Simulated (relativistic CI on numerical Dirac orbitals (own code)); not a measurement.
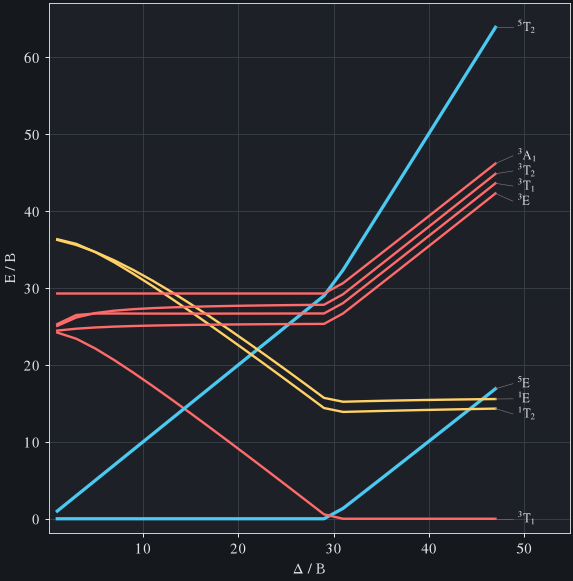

Term energies above the ground term against the cubic field splitting, with B = 690 cm⁻¹, C = 3,500 cm⁻¹. Parametric ligand-field model of a d shell (Racah B and C, crystal field, no spin-orbit coupling), computed by exact diagonalisation. Parity subscripts are left off.

Question: Which d count and geometry does this diagram belong to?

Answer: d⁴ in an octahedral field (d⁶ in a tetrahedral field gives the same diagram). The ground state changes: ⁵E from Δ/B = 1.00, then ³T₁ from Δ/B = 31.0. This is a change of spin, from S = 2.0 to S = 1.0, between Δ/B = 29.0 and Δ/B = 31.0. At Δ/B = 39.0 the lowest spin-allowed transitions from ³T₁ go to ³E at 23,800 cm⁻¹ (420 nm), ³T₁ at 24,700 cm⁻¹ (405 nm) and ³T₂ at 25,500 cm⁻¹ (392 nm).
